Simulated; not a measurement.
## Single-point calculation of C7H16CuN2P

C7H16CuN2P (Cu(nacnacMe)(PH3)), set up with RKS BHLYP-d4/STO-3G.

The geometry comes from this level: r2SCAN-D4/def2-SVP.

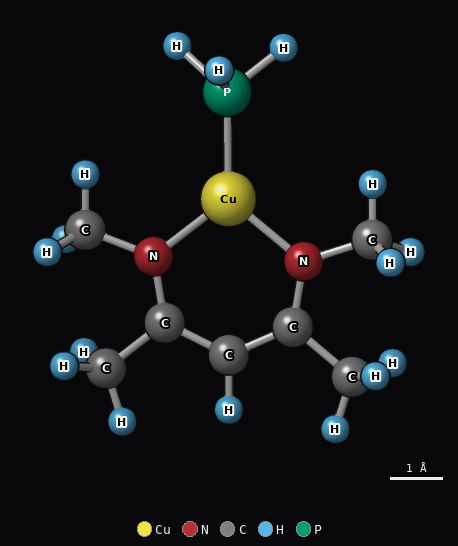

**Figure 1.** The input geometry (ball-and-stick view, seen at a tilt). Sticks mark near contacts. Bond lengths as drawn: Cu–N 1.92 Å, Cu–P 2.13 Å, C–C 1.41 to 1.51 Å, C–H 1.09 to 1.11 Å, C–N 1.33 to 1.45 Å and H–P 1.43 Å.

### Input
```yaml
crystal:
  periodic: [false, false, false]
  atoms:
    - {symbol: Cu, position_ang: [-0.703412, -1.213607, 0.067343]}
    - {symbol: N, position_ang: [1.194440, -0.935547, -0.051732]}
    - {symbol: C, position_ang: [2.137781, -2.035245, -0.079785]}
    - {symbol: C, position_ang: [1.662789, 0.312239, -0.107173]}
    - {symbol: C, position_ang: [3.155756, 0.538110, -0.194585]}
    - {symbol: C, position_ang: [0.850562, 1.470642, -0.089720]}
    - {symbol: C, position_ang: [-0.556740, 1.601308, -0.025243]}
    - {symbol: C, position_ang: [-1.102429, 3.011962, -0.035753]}
    - {symbol: N, position_ang: [-1.405881, 0.574292, 0.039037]}
    - {symbol: C, position_ang: [-2.827660, 0.849713, 0.098260]}
    - {symbol: H, position_ang: [2.765110, -2.045356, -0.992834]}
    - {symbol: H, position_ang: [1.588156, -2.987000, -0.050446]}
    - {symbol: H, position_ang: [2.833138, -2.030088, 0.782968]}
    - {symbol: H, position_ang: [3.679539, 0.085897, 0.664430]}
    - {symbol: H, position_ang: [3.577217, 0.067424, -1.098971]}
    - {symbol: H, position_ang: [3.398917, 1.607712, -0.220678]}
    - {symbol: H, position_ang: [1.396869, 2.414430, -0.138635]}
    - {symbol: H, position_ang: [-0.294892, 3.754002, -0.069111]}
    - {symbol: H, position_ang: [-1.716542, 3.209816, 0.858845]}
    - {symbol: H, position_ang: [-1.758501, 3.178901, -0.906933]}
    - {symbol: H, position_ang: [-3.191924, 1.442500, -0.763619]}
    - {symbol: H, position_ang: [-3.121413, 1.404167, 1.011764]}
    - {symbol: H, position_ang: [-3.382194, -0.099483, 0.100194]}
    - {symbol: P, position_ang: [-1.763287, -3.059267, 0.230691]}
    - {symbol: H, position_ang: [-1.241155, -4.313828, -0.219440]}
    - {symbol: H, position_ang: [-3.057953, -3.272593, -0.339342]}
    - {symbol: H, position_ang: [-2.116303, -3.531104, 1.530468]}
basis:
  gaussian: {orbitals: STO-3G}
hamiltonian: {xc: {name: BHLYP}, dispersion: d4}
scf: {max_iter: 3}
```

Machine: 2 CPU threads, shared host.

Command:
```bash
dft run in.yaml --threads 2 --pin off --events-out ev --progress --plain --max-ram 22528MiB --backend cuda --devices 0, --max-vram 18GiB
```

### Output
```
Error: invalid value for `basis.gaussian`: such a run doesn't read scf.max_iter; remove what it names
```

### Outcome

| quantity | value |
| --- | --- |
| outcome | refused by the program |

This input holds a deliberate fault: key. The program refused the input: “invalid value for `basis.gaussian`: such a run doesn't read scf.max_iter; remove what it names”

The run behind this (27 atoms in its input) lasted 0.05 s of wall time on one NVIDIA H100 GPU, with 2 threads of AMD EPYC 7R13. The machine and GPU were shared, so the time is rough. The program was a development build.
